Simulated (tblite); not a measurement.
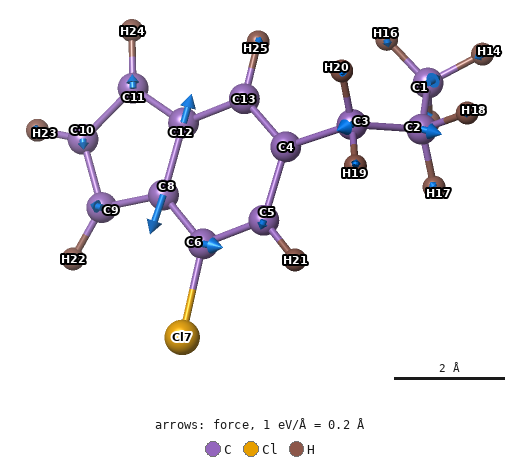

Starting geometry of C$_{12}$H$_{12}$Cl (charge −1) with the computed forces as blue arrows. A ball-and-stick model, seen at a tilt.

Computed with tblite, GFN2-xTB geometry optimisation, gas phase. 

Question: Is this structure relaxed? If not, where do the atoms go?

Answer: It isn't relaxed: the largest force vector, on a C atom, is 3.82 eV/Å. The final displacements have little in common with the starting forces (cosine between the two patterns 0.17). Over 88 geometry steps the energy falls by 15.6 kcal/mol. An H atom moves most after the best rigid fit: 1.03 Å. Largest moves by element: H 1.03 Å, Cl 0.28 Å, C 0.16 Å. Among the contacts that change: C–C 1.368 → 1.454 Å, C–C 1.485 → 1.535 Å, C–H 1.126 → 1.090 Å, C–C 1.494 → 1.523 Å. Bond angles that change, for instance: C–C–C 128.5° → 135.3°, C–C–H 115.0° → 108.8°, H–C–H 114.0° → 108.3°. Groups turn about C–C by about 50°.

Time and hardware: the GFN2-xTB geometry optimisation behind this (25 atoms in its input) took 1.9 s (wall time) on 2 threads of Intel Xeon at 2.7 GHz, with a peak memory of 0.18 GiB. The host was shared, so the time is rough.
